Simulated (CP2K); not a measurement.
**BSiH4ClO (SMILES OB[SiH2]Cl): GFN1-xTB**

Aim: the vertical ionisation energy of BSiH4ClO at GFN1-xTB, from 2 runs. 

Program for the calculation: CP2K 2026.2.

1 further run of the same task is left out (set aside as unsound or not needed).

## 1. The system as given

BSiH4ClO: 8 atoms, total charge 0, spin state singlet. SMILES: `OB[SiH2]Cl`. The coordinates come from a GFN2-xTB relaxation. This is one conformer, not always the lowest.

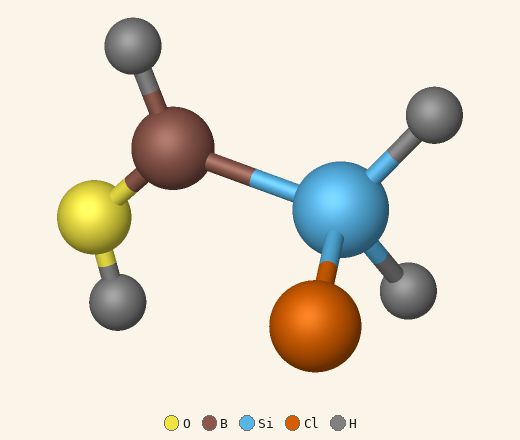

Viewed from a chosen angle; oxygen yellow, boron brown, silicon blue, chlorine orange, hydrogen grey.

## 2. A single-point energy at GFN1-xTB

Contents of molecule.xyz:

```xyz
8

O     -1.560770     0.955330     0.660390
B     -0.237960     0.874840     0.569020
Si     0.708460    -0.497500    -0.505730
Cl     0.740960    -2.263420     0.532010
H     -2.103260     0.312440     0.199700
H      0.314690     1.713600     1.185510
H      2.106030    -0.245880    -0.871910
H      0.031850    -0.849390    -1.768990
```

Contents of gas.inp:

```
&GLOBAL
  PROJECT gas
  RUN_TYPE ENERGY
  PRINT_LEVEL MEDIUM
&END GLOBAL

&FORCE_EVAL
  METHOD QS
  &DFT
    &QS
      METHOD XTB
      EPS_DEFAULT 1.0E-10
      &XTB
        GFN_TYPE TBLITE
        &TBLITE
          METHOD GFN1
        &END TBLITE
        CHECK_ATOMIC_CHARGES F
      &END XTB
    &END QS
    &POISSON
      PERIODIC NONE
      POISSON_SOLVER ANALYTIC
    &END POISSON
    &SCF
      SCF_GUESS ATOMIC
      EPS_SCF 1.0E-06
      MAX_SCF 150
      ADDED_MOS 2
      &DIAGONALIZATION
        ALGORITHM STANDARD
      &END DIAGONALIZATION
      &MIXING
        METHOD DIRECT_P_MIXING
        ALPHA 0.4
      &END MIXING
      &SMEAR ON
        METHOD FERMI_DIRAC
        ELECTRONIC_TEMPERATURE [K] 300
      &END SMEAR
    &END SCF
    &PRINT
      &MOMENTS
        PERIODIC F
        REFERENCE COM
        MAX_MOMENT 1
      &END MOMENTS
      &MO ON
        ENERGIES T
        OCCUPATION_NUMBERS T
        NDIGITS 6
        &EACH
          QS_SCF 0
        &END EACH
        ADD_LAST NUMERIC
      &END MO
      &HIRSHFELD OFF
      &END HIRSHFELD
    &END PRINT
  &END DFT
  &SUBSYS
    &CELL
      ABC 16.2 16 15
      PERIODIC NONE
    &END CELL
    &TOPOLOGY
      COORD_FILE_NAME molecule.xyz
      COORD_FILE_FORMAT XYZ
      &CENTER_COORDINATES
      &END CENTER_COORDINATES
    &END TOPOLOGY
  &END SUBSYS
&END FORCE_EVAL
```

Run with:

```bash
$ OMP_NUM_THREADS=1 cp2k.psmp gas.inp > gas.out
```

Output:

```text
CP2K| version string:                                       CP2K version 2026.2
 CP2K| Input file name                                                   gas.inp

 GLOBAL| Basis set file name                                           BASIS_SET
 GLOBAL| Potential file name                                           POTENTIAL
 GLOBAL| Coordinate file name                                       molecule.xyz
 GLOBAL| Method name                                                        CP2K
 GLOBAL| Project name                                                        gas
 GLOBAL| Run type                                                         ENERGY
 GLOBAL| FFT library                                                       FFTW3
 GLOBAL| Diagonalization library                                       ScaLAPACK
 GLOBAL| Global print level                                               MEDIUM
 GLOBAL| Total number of message passing processes                             1
 GLOBAL| Number of threads for this process                                    1
 GLOBAL| CPU model name                                                  UNKNOWN

 CELL| Volume [angstrom^3]:                                          3888.000000
 CELL| Vector a [angstrom]:      16.200     0.000     0.000   |a| =    16.200000
 CELL| Vector b [angstrom]:       0.000    16.000     0.000   |b| =    16.000000
 CELL| Vector c [angstrom]:       0.000     0.000    15.000   |c| =    15.000000
 CELL| Angle (b,c), alpha [degree]:                                    90.000000
 CELL| Angle (a,c), beta  [degree]:                                    90.000000
 CELL| Angle (a,b), gamma [degree]:                                    90.000000
 CELL| Numerically orthorhombic:                                             YES
 CELL| Periodicity                                                          NONE

 GENERATE|  Preliminary Number of Bonds generated:                             0
 GENERATE|  Achieved consistency in connectivity generation.

                  #####   #####        #     #   #     #       #
                 #     # #     #      #    ##### #     #   # #####  ####
                 #     # #           #       #   ###   #       #   #    #
                 #     #  #####     #        #   #  #  #   #   #   ######
                 #   # #       #   #         #   #   # #   #   #   #
                 #    #  #     #  #          #   #  #  # # #   #    #   #
                  #### #  #####  #           #   ###   ##  #   #     ###

                                   GFN1-xTB
                                 Version 0.0

 xTB| Parameter file                                             xTB1_parameters
 xTB| Basis expansion STO-NG                                                   6
 xTB| Basis expansion STO-NG for Hydrogen                                      4
 xTB| Repulsive pair potential accuracy                               0.1000E-09
 xTB| Repulsive enhancement factor                                      0.000000
 xTB| Halogen interaction potential                                            T
 xTB| Halogen interaction potential cutoff radius                         20.000
 xTB| Nonbonded interactions                                                   F
 xTB| vdW potential type:                                              DFTD3(BJ)
 xTB| D3 Dispersion: Parameter                                         dftd3.dat
 xTB| Huckel constants ks kp kd                        1.850     2.250     2.000
 xTB| Huckel constants ksp k2sh                                  2.080     2.850
 xTB| Mataga-Nishimoto exponent                                            2.000
 xTB| Repulsion potential exponent                                         1.500
 xTB| Coordination number scaling kcn(s) kcn(p) kc     0.006    -0.003    -0.005
 xTB| Electronegativity scaling                                           -0.007
 xTB| Halogen potential scaling kxr kx2                          1.300     0.440
 xTB| SCC mixer:                                                       AUTO
 xTB| tblite accuracy:                                                 1.000E+00
 xTB| tblite SCC mixer damping:                                            0.400
 xTB| tblite SCC mixer iterations:                                           250
 xTB| tblite SCC mixer memory:                                               250
 xTB| tblite SCC mixer solver:                                         GVD
 xTB| tblite SCC mixer omega0:                                         1.000E-02
 xTB| tblite SCC mixer min weight:                                     1.000E+00
 xTB| tblite SCC mixer max weight:                                     1.000E+05
 xTB| tblite SCC mixer weight factor:                                  1.000E-02

 ATOMIC KIND INFORMATION

  1. Atomic kind: O                                     Number of atoms:       1

     Orbital Basis Set                                                 O _STO-6G

       Number of orbital shell sets:                                           2
       Number of orbital shells:                                               2
       Number of primitive Cartesian functions:                               12
       Number of Cartesian basis functions:                                    4
       Number of spherical basis functions:                                    4
       Norm type:                                                              3

     AE Potential information for                                         Oxygen
       Gaussian exponent of the core charge distribution:               3.753049
       Electronic configuration (s p d ...):                       2   4   0   0

[... 108 lines left out ...]
 PW_GRID| Information for grid number                                          1
 PW_GRID| Cutoff [a.u.]                                                      1.0
 PW_GRID| spherical cutoff:                                                   NO
 PW_GRID|   Bounds   1             -7       7                Points:          15
 PW_GRID|   Bounds   2             -7       7                Points:          15
 PW_GRID|   Bounds   3             -7       7                Points:          15
 PW_GRID| Volume element (a.u.^3)   7.774         Volume (a.u.^3)     26237.5249
 PW_GRID| Grid span                                                    FULLSPACE

 POISSON| Solver                                                        ANALYTIC
 POISSON| Periodicity                                                       NONE

 Extrapolation method: initial_guess

 Number of electrons:                                                         24
 Number of occupied orbitals:                                                 12
 Number of molecular orbitals:                                                34

 Number of orbital functions:                                                 34
 Number of independent orbital functions:                                     34

 SCF WAVEFUNCTION OPTIMIZATION

  Step     Update method      Time    Convergence         Total energy    Change
  ------------------------------------------------------------------------------
     1 TBLite/Diag 0.40E+00    0.0     0.57498360       -14.1676709393 -1.42E+01
     2 TBLite/Diag 0.40E+00    0.0     0.49600359       -14.4426790062 -2.75E-01
     3 TBLite/Diag 0.40E+00    0.0     0.05181391       -14.4578084533 -1.51E-02
     4 TBLite/Diag 0.40E+00    0.0     0.02580557       -14.4590566710 -1.25E-03
     5 TBLite/Diag 0.40E+00    0.0     0.00383153       -14.4591287926 -7.21E-05
     6 TBLite/Diag 0.40E+00    0.0     0.00254041       -14.4591326171 -3.82E-06
     7 TBLite/Diag 0.40E+00    0.0     0.00112592       -14.4591355266 -2.91E-06
     8 TBLite/Diag 0.40E+00    0.0     0.00030094       -14.4591354457  8.09E-08
     9 TBLite/Diag 0.40E+00    0.0     0.00022221       -14.4591355606 -1.15E-07
    10 TBLite/Diag 0.40E+00    0.0     0.00002134       -14.4591355617 -1.14E-09
    11 TBLite/Diag 0.40E+00    0.0     0.00000107       -14.4591355617  1.29E-12
    12 TBLite/Diag 0.40E+00    0.0     0.00000124       -14.4591355617 -2.63E-12
    13 TBLite/Diag 0.40E+00    0.0     0.00000020       -14.4591355617 -8.88E-14

  *** SCF run converged in    13 steps ***

  Core Hamiltonian energy:                                    -14.59067531985184
  Repulsive potential energy:                                   0.09727983322369
  Electrostatic energy:                                         0.03679229652987
  Self-consistent dispersion energy:                            0.00000000000000
  Non-self consistent dispersion energy:                       -0.00253237163621
  Correction for halogen bonding:                               0.00000000000000
  Electronic entropic energy:                                  -0.00000000000000
  Fermi energy:                                                -0.30627186768378

  Total energy:                                               -14.45913556173449
  Total energy (extrapolated to T->0):                        -14.45913556173449

 MULLIKEN POPULATION ANALYSIS

  # Atom   Element   Kind        Atomic population                    Net charge
       1     O          1                 6.517831                     -0.517831
       2     B          2                 2.680548                      0.319452
       3     Si         3                 3.798032                      0.201968
[... 4 lines of this table left out ...]
       8     H          5                 1.086699                     -0.086699
 # Total charge                          24.000000                      0.000000

 TB_DIPOLE| Dipole type                                             non-periodic
 TB_DIPOLE| Ref. Point [Bohr]      15.68408565      14.26504325      15.12689549
 TB_DIPOLE| Moment [a.u.]          -0.24326559      -0.06185904      -0.25471789
 TB_DIPOLE| Moment [Debye]         -0.61831939      -0.15722999      -0.64742824
 TB_DIPOLE| Derivative [a.u.]       0.00000000       0.00000000       0.00000000

 MO| EIGENVALUES AND OCCUPATION NUMBERS
 MO|
 MO|  Index      Eigenvalue [a.u.]        Eigenvalue [eV]             Occupation
 MO|      1              -0.919313             -25.015775               2.000000
 MO|      2              -0.794189             -21.610991               2.000000
 MO|      3              -0.656593             -17.866800               2.000000
[... 30 lines of this table left out ...]
 MO|     34               1.434926              39.046316               0.000000
 MO| Sum:                                                              24.000000
 MO| E(Fermi):           -0.306272 a.u.         -8.334081 eV
 MO| Band gap:            0.132825 a.u.          3.614347 eV

 ENERGY| Total FORCE_EVAL ( QS ) energy [hartree]            -14.459135561734486

 MEMORY| Estimated peak process memory [MiB]                                 143

 -------------------------------------------------------------------------------
 ----                             MULTIGRID INFO                            ----
 -------------------------------------------------------------------------------
 total grid count     :          4556              cutoff [a.u.]            1.00

 -------------------------------------------------------------------------------
 -                                                                             -
 -                                T I M I N G                                  -
 -                                                                             -
 -------------------------------------------------------------------------------
 SUBROUTINE                       CALLS  ASD         SELF TIME        TOTAL TIME
                                MAXIMUM       AVERAGE  MAXIMUM  AVERAGE  MAXIMUM
 CP2K                                 1  1.0    0.002    0.002    0.025    0.025
 qs_energies                          1  2.0    0.000    0.000    0.018    0.018
 scf_env_do_scf                       1  3.0    0.000    0.000    0.015    0.015
 scf_env_do_scf_inner_loop           13  4.0    0.001    0.001    0.015    0.015
 qs_scf_new_mos                      13  5.0    0.000    0.000    0.012    0.012
 calculate_dm_sparse                 14  6.0    0.000    0.000    0.007    0.007
 cp_dbcsr_plus_fm_fm_t               14  7.0    0.000    0.000    0.007    0.007
 dbcsr_multiply_generic              14  8.0    0.000    0.000    0.005    0.005
 qs_init_subsys                       1  2.0    0.001    0.001    0.004    0.004
 eigensolver                         14  6.0    0.000    0.000    0.003    0.003
 make_m2s                            28  9.0    0.000    0.000    0.003    0.003
 copy_dbcsr_to_fm                    27  6.4    0.000    0.000    0.002    0.002
 dbcsr_complete_redistribute         55  8.2    0.001    0.001    0.002    0.002
 cp_fm_syevd                         14  7.0    0.002    0.002    0.002    0.002
 qs_diis_b_step                      12  6.0    0.000    0.000    0.002    0.002
 -------------------------------------------------------------------------------

 -------------------------------------------------------------------------------
```

Wall time 0.2 s (1 thread of Arm Neoverse V2, shared host).

(Continued in part 2 of 2.)
